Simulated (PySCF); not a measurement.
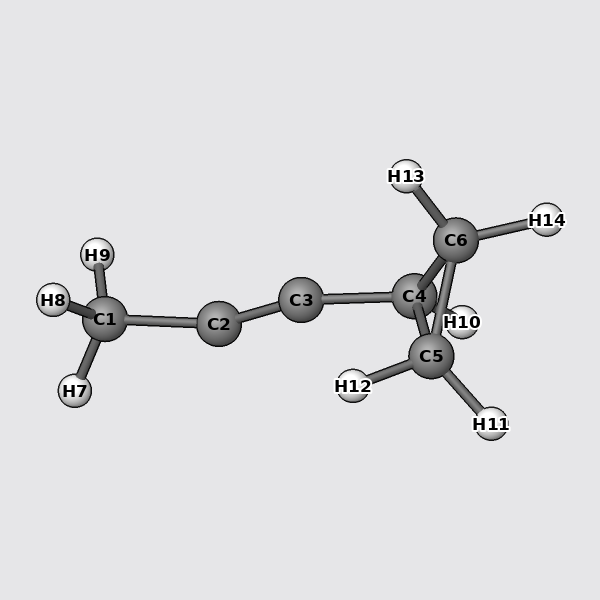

The questions are on isotropic NMR shieldings of the C atoms. Geometry: a frame of a GFN2-xTB molecular-dynamics simulation, not a minimum. Level of theory: GIAO PBE0/pcSseg-1 NMR shielding, non-relativistic, gas phase (PySCF 2.14.0).

List the isotropic NMR shieldings of the C atoms.

| atom | σ (ppm) |
| --- | --- |
| C1 | 183.1 |
| C2 | 106.0 |
| C3 | 91.0 |
| C4 | 191.6 |
| C5 | 171.9 |
| C6 | 170.1 |

Timing: the PBE0/pcSseg-1 NMR shielding run behind this (14 atoms in its input) took 21 s of wall time on one thread of Arm Neoverse N1, with a peak memory of 0.7 GiB. The host was shared with other jobs.
